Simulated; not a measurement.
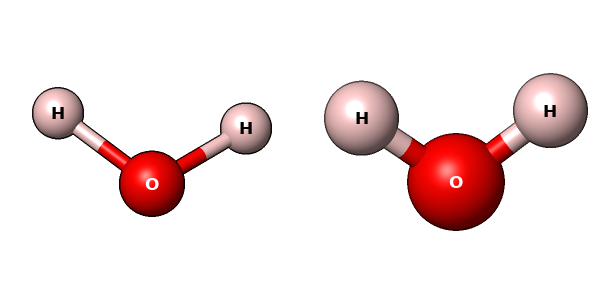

Both panels show the same species.

The geometry was computed by an optimisation with PBE0-D4/def2-TZVP.

What is the molecular formula?

H2O, 3 atoms: 2 hydrogen and 1 oxygen.

Give the symmetry (Schoenflies symbol).

C2v.

More results for the same structure follow; atom numbers are the same in all pictures, views and colours differ.

Geometry

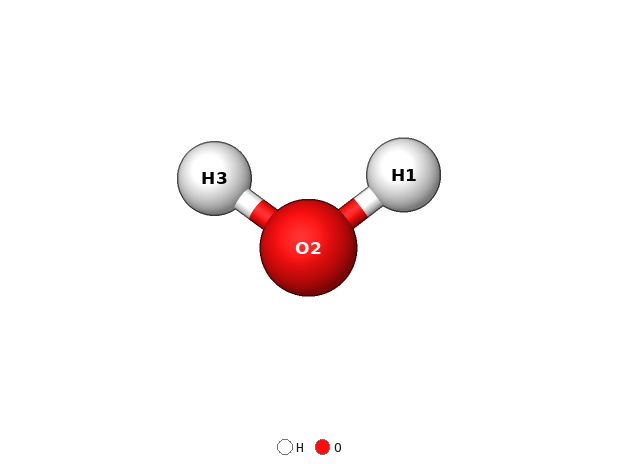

Atoms carry their numbers in the input.

Which atoms are bonded, and how long are the bonds?

| bond | length (Å) |
| --- | --- |
| H1–O2 | 0.960 |
| O2–H3 | 0.960 |

Vibrations

Harmonic vibrations computed with RKS PBE0-D4/def2-TZVP at a stationary point of the same level.

List the wavenumbers.

3 modes: 1623, 3852, 3959 cm⁻¹.

Electronic properties

Method: RHF-CCSD(T), frozen core/def2-TZVPP.

Estimate the T1 diagnostic.

0.008.

Dipole moment

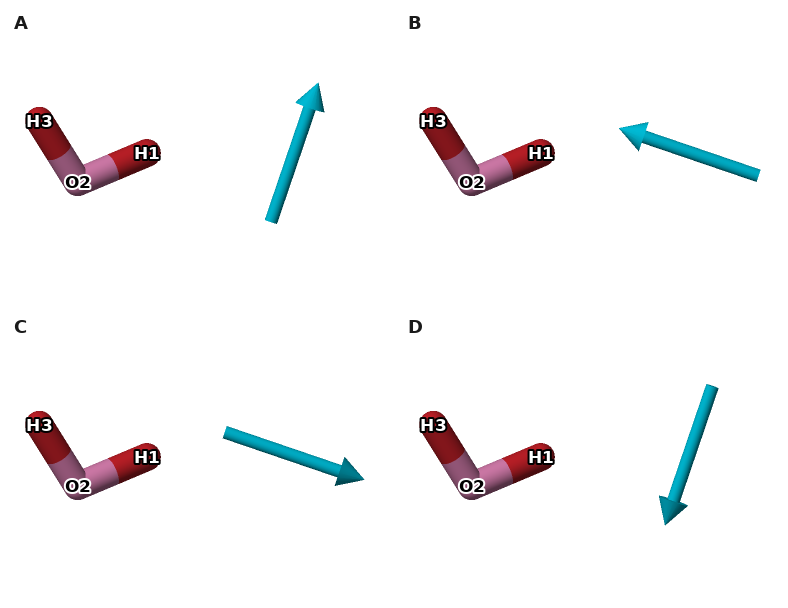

The same molecule four times, each with an arrow. Level of theory: RKS PBE0-D4/def2-TZVP.

Which arrow points along the dipole moment, from the negative to the positive end?

A. The dipole moment is 2.07 D; it points from the side of O2 to the side of H1, H3 (the outermost atoms at the two ends).

Wall-clock times with 3 atoms in the input: CCSD(T)/def2-TZVPP, 0.4 s; PBE0-D4/def2-TZVP relaxation, 0.76 s; PBE0-D4/def2-TZVP vibrational analysis, 1 s. They ran on 4 threads of AMD EPYC 7R13. Launch command: `dft run in.yaml --threads 4 --pin off --events-out ev --progress --plain --max-ram 46080MiB --backend cpu`. This isn't a like-for-like benchmark. The hosts were shared with other jobs. The program was a development build.
